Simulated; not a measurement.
HfRu

The calculation's input:

```
crystal:
  lattice:
    - [3.2249994992, 0.0, 0.0]
    - [0.0, 3.2249994992, 0.0]
    - [0.0, 0.0, 3.2249994992]
  atoms:
    - { symbol: Hf, position: [0.0, 0.0, 0.0] }
    - { symbol: Ru, position: [0.5, 0.5, 0.5] }
basis:
  ecutwfc: 420
  ecutrho_ratio: 4
kpoints:
  mp_grid: { grid: [10, 10, 10] }
hamiltonian:
  xc: pbesol
scf:
  occupations: { method: gaussian, width: 0.05 }
output:
  forces: true
  stress: true
  eigenvalues: true
  eigenstates:
    nscf_kmesh: { grid: [18, 18, 18] }
    de_dk: true
    e_range: [-2.5, 2.5]
  write_density: true
  write_potential: true
  elf: true
  volumetric_format: npy
```

Command:

```sh
dft run input.yaml --threads 4 --pin off --max-ram 9216MiB --backend cpu --events-out ev --progress --plain --runs-dir out
```

Below, planes, directions and counts refer to the conventional cell (a = 3.22 Å, b = 3.22 Å, c = 3.22 Å, α = 90.00°, β = 90.00°, γ = 90.00°).

Space group Pm-3m; started from the CsCl prototype; computed pressure about −3 GPa in this cell; computed without spin polarisation.

Level of theory: DFT PBEsol, scalar-relativistic, plane waves, PAW.

### Predict the valence pseudo-density and electron localisation function between the atoms.

Hf–Ru (2.79 Å): the density is about 0.32 e/Å³ at the midpoint; the ELF is about 0.25 at the midpoint (no shared electron pair shows on this line).

### Does the calculation make it a metal, or give it a gap?

It is gapless in this calculation (a metal or semimetal).

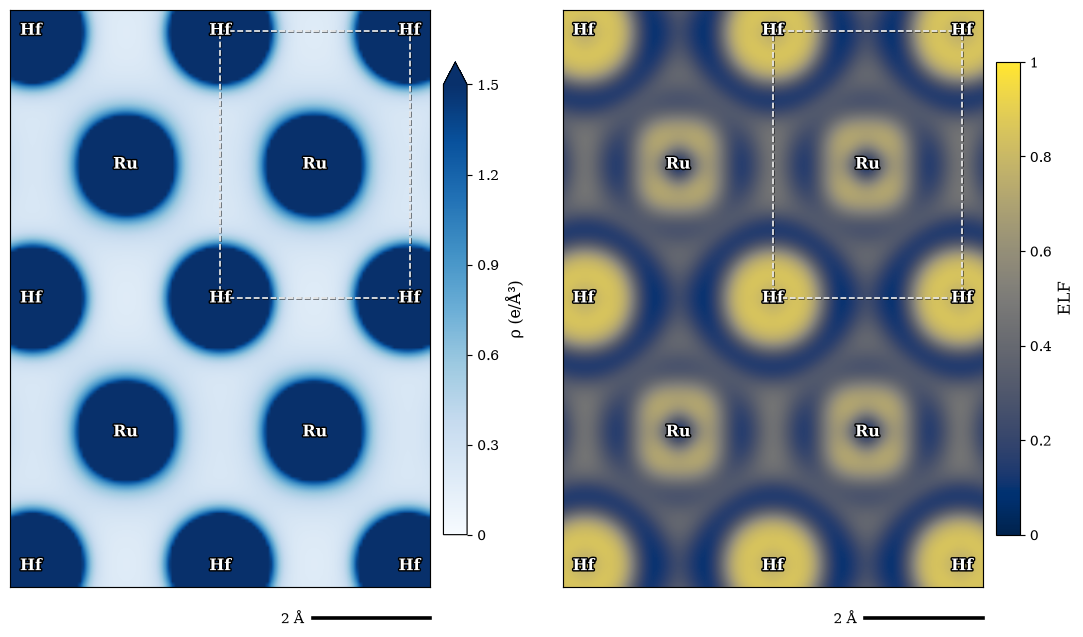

Computed valence pseudo-density and electron localisation function on the (101̄) plane of the conventional cell, in this order. 

The density is the valence pseudo-density of a PAW calculation; it isn't the true density close to the nuclei.

Time and hardware: the PBEsol single point behind this (2 atoms in its input) took 3 s of wall time on 4 threads of Arm Neoverse V1, with a peak memory of 0.39 GiB. The host was shared, so the time is rough. The program was a development build.
